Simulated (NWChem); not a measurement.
## Excited-state calculation of SiH$_{2}$SF (part 1 of 2)

System: SiH$_{2}$SF, multiplicity 2.
Method: TDA (B3LYP)/cc-pVDZ, UKS (NWChem 7.3.0).

The geometry comes from this level: PBE0-D4/def2-TZVP.

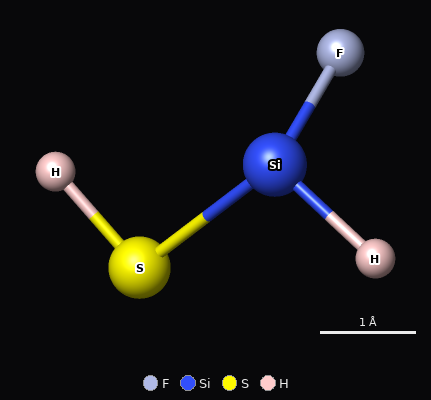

Figure 1. The structure (ball-and-stick view, seen at a tilt). Bond lengths as drawn: F–Si 1.60 Å, H–S 1.34 Å, H–Si 1.49 Å and S–Si 2.12 Å.

Input:
```
start fh2ssi
memory stack 880 mb heap 220 mb global 1100 mb
geometry noautosym nocenter noautoz
   F       -1.242300      -0.527200       1.134200
   Si      -0.629400      -0.168000      -0.303300
   S        1.400700       0.438500      -0.191800
   H       -0.621800      -1.416500      -1.115500
   H        1.142700       1.599500       0.435000
end
basis spherical bse
   * library cc-pVDZ
end
dft
   xc b3lyp
   mult 2
   grid medium
   convergence energy 1e-08
   maxiter 100
   mulliken
   noprint "final vectors analysis"
end
tddft
   cis
   nroots 4
end
task tddft energy
```

Command:
```bash
nwchem fh2ssi.nw > fh2ssi.out
```

Log:
```
Northwest Computational Chemistry Package (NWChem) 7.3.0
             --------------------------------------------------------

           Job information
           ---------------

    nwchem branch   = 7.3.0
    use scalapack   = T
    input           = fh2ssi.nw
    prefix          = fh2ssi.
    data base       = ./fh2ssi.db
    status          = startup
    nproc           =        1

           Memory information
           ------------------

    heap     =     28835840 doubles =      220.0 Mbytes
    stack    =    115343357 doubles =      880.0 Mbytes
    global   =    144179200 doubles =     1100.0 Mbytes (distinct from heap & stack)
    total    =    288358397 doubles =     2200.0 Mbytes
    verify   = yes
    hardfail = no

           Directory information
           ---------------------

  0 permanent = .
  0 scratch   = .

                                NWChem Input Module
                                -------------------

 Scaling coordinates for geometry "geometry" by  1.889725989
 (inverse scale =  0.529177249)

                             Geometry "geometry" -> ""
                             -------------------------

 Output coordinates in angstroms (scale by  1.889725989 to convert to a.u.)

  No.       Tag          Charge          X              Y              Z
 ---- ---------------- ---------- -------------- -------------- --------------
    1 F                    9.0000    -1.24230000    -0.52720000     1.13420000
    2 Si                  14.0000    -0.62940000    -0.16800000    -0.30330000
    3 S                   16.0000     1.40070000     0.43850000    -0.19180000
    4 H                    1.0000    -0.62180000    -1.41650000    -1.11550000
    5 H                    1.0000     1.14270000     1.59950000     0.43500000

      Atomic Mass
      -----------

      F                 18.998400
      Si                27.976930
      S                 31.972070
      H                  1.007825

 Effective nuclear repulsion energy (a.u.)     142.4844150192

            Nuclear Dipole moment (a.u.)
            ----------------------------
        X                 Y               Z
 ---------------- ---------------- ----------------
     5.5554164612     0.1931299960     4.1806408045

            XYZ format geometry
            -------------------
     5
 geometry
 F                    -1.24230000    -0.52720000     1.13420000
 Si                   -0.62940000    -0.16800000    -0.30330000
 S                     1.40070000     0.43850000    -0.19180000
 H                    -0.62180000    -1.41650000    -1.11550000
 H                     1.14270000     1.59950000     0.43500000

 ==============================================================================
                                internuclear distances
 ------------------------------------------------------------------------------
       center one      |      center two      | atomic units |  angstroms
 ------------------------------------------------------------------------------
    2 Si               |   1 F                |     3.03010  |     1.60346
    3 S                |   2 Si               |     4.00942  |     2.12169
    4 H                |   2 Si               |     2.81466  |     1.48946
    5 H                |   3 S                |     2.54051  |     1.34438
 ------------------------------------------------------------------------------
                         number of included internuclear distances:          4
 ==============================================================================

 ==============================================================================
                                 internuclear angles
 ------------------------------------------------------------------------------
        center 1       |       center 2       |       center 3       |  degrees
 ------------------------------------------------------------------------------
    1 F                |   2 Si               |   3 S                |   112.50
    1 F                |   2 Si               |   4 H                |   107.64
    3 S                |   2 Si               |   4 H                |   105.27
    2 Si               |   3 S                |   5 H                |    95.03
 ------------------------------------------------------------------------------
                            number of included internuclear angles:          4
 ==============================================================================

 Summary of "ao basis" -> "" (spherical)
 ------------------------------------------------------------------------------
       Tag                 Description            Shells   Functions and Types
 ---------------- ------------------------------  ------  ---------------------
 *                          cc-pVDZ                   on all atoms

                                 NWChem DFT Module
                                 -----------------

                      Basis "ao basis" -> "ao basis" (spherical)
                      -----
  [basis functions not shown]

 Summary of "ao basis" -> "ao basis" (spherical)
 ------------------------------------------------------------------------------
       Tag                 Description            Shells   Functions and Types
 ---------------- ------------------------------  ------  ---------------------
 F                          cc-pVDZ                  6       14   3s2p1d
 Si                         cc-pVDZ                  8       18   4s3p1d
 S                          cc-pVDZ                  8       18   4s3p1d
 H                          cc-pVDZ                  3        5   2s1p

 Summary of "ao basis" -> "ao basis" (spherical)
 ------------------------------------------------------------------------------
       Tag                 Description            Shells   Functions and Types
 ---------------- ------------------------------  ------  ---------------------
 F                          cc-pVDZ                  6       14   3s2p1d
 Si                         cc-pVDZ                  8       18   4s3p1d
 S                          cc-pVDZ                  8       18   4s3p1d
 H                          cc-pVDZ                  3        5   2s1p

  Caching 1-el integrals
  itol2e modified to match energy
  convergence criterion.
  tol_rho modified to match energy
  convergence criterion.

            General Information
            -------------------
          SCF calculation type: DFT
          Wavefunction type:  spin polarized.
          No. of atoms     :     5
          No. of electrons :    41
           Alpha electrons :    21
            Beta electrons :    20
          Charge           :     0
          Spin multiplicity:     2
          Use of symmetry is: off; symmetry adaption is: off
          Maximum number of iterations: 100
          AO basis - number of functions:    60
                     number of shells:    28
          Convergence on energy requested:  1.00D-08
          Convergence on density requested:  1.00D-05
          Convergence on gradient requested:  5.00D-04

              XC Information
              --------------
                         B3LYP Method XC Potential
                     Hartree-Fock (Exact) Exchange  0.200
                        Slater Exchange Functional  0.800 local
                    Becke 1988 Exchange Functional  0.720 non-local
              Lee-Yang-Parr Correlation Functional  0.810
                  VWN I RPA Correlation Functional  0.190 local

             Grid Information
             ----------------
          Grid used for XC integration:  medium
          Radial quadrature: Mura-Knowles
          Angular quadrature: Lebedev.
          Tag              B.-S. Rad. Rad. Pts. Rad. Cut. Ang. Pts.
          ---              ---------- --------- --------- ---------
          F                   0.50       49           9.0       434
          Si                  1.10       88           9.0       590
          S                   1.00       88           9.0       590
          H                   0.35       45          10.0       434
          Grid pruning is: on
          Number of quadrature shells:   315
          Spatial weights used:  Erf1

          Convergence Information
          -----------------------
          Convergence aids based upon iterative change in
          total energy or number of iterations.
          Levelshifting, if invoked, occurs when the
          HOMO/LUMO gap drops below (HL_TOL):  1.00D-02
          DIIS, if invoked, will attempt to extrapolate
          using up to (NFOCK): 10 stored Fock matrices.

                    Damping( 0%)  Levelshifting(0.5)       DIIS
                  --------------- ------------------- ---------------
          dE  on:    start            ASAP                start
          dE off:    2 iters        100 iters           100 iters

      Screening Tolerance Information
      -------------------------------
          Density screening/tol_rho:  1.00D-11
          AO Gaussian exp screening on grid/accAOfunc:  18
          CD Gaussian exp screening on grid/accCDfunc:  20
          XC Gaussian exp screening on grid/accXCfunc:  20
          Schwarz screening/accCoul:  1.00D-09

      Superposition of Atomic Density Guess
      -------------------------------------

 Sum of atomic energies:        -786.69526396

      Non-variational initial energy
      ------------------------------

 Total energy =    -787.243225
 1-e energy   =   -1373.926371
 2-e energy   =     444.198731
 HOMO         =      -0.136587
 LUMO         =       0.085976

   Time after variat. SCF:      0.7

     ---------------------------------------------
      Total Density - Mulliken Population Analysis
     ---------------------------------------------

    Atom       Charge   Shell Charges
 -----------   ------   -------------------------------------------------------
    1 F    9     9.56   2.00  0.92  1.00  3.51  2.13  0.00
    2 Si  14    13.19   2.00  2.01  0.78  0.58  6.00  0.93  0.65  0.22
    3 S   16    16.40   2.00  2.01  0.93  0.87  6.00  2.39  2.17  0.04
    4 H    1     1.08   0.68  0.39  0.01
    5 H    1     0.78   0.57  0.18  0.03

     --------------------------------------------
      Spin Density - Mulliken Population Analysis
     --------------------------------------------

    Atom       Charge   Shell Charges
 -----------   ------   -------------------------------------------------------
    1 F    9     0.03  -0.00  0.00 -0.00  0.03 -0.00  0.00
    2 Si  14     0.74  -0.00 -0.00  0.08  0.19 -0.00  0.21  0.25  0.01
    3 S   16     0.13  -0.00 -0.00  0.00 -0.00 -0.00  0.07  0.05  0.00
    4 H    1     0.09   0.05  0.04  0.00
    5 H    1     0.01   0.01 -0.00  0.00
   Time prior to 1st pass:      0.7

 Grid_pts file          = ./fh2ssi.gridpts.0
 Record size in doubles =  12289        No. of grid_pts per rec  =   3070
 Max. records in memory =     68        Max. recs in file   = *********

           Memory utilization after 1st SCF pass:
           Heap Space remaining (MW):        0.00                  56
          Stack Space remaining (MW):      115.34           115342676
```

The NWChem run behind this (5 atoms in its input) took 83 s (wall time) on one thread of AMD EPYC 9R45 (Zen 5). The host was shared, so the time is rough.
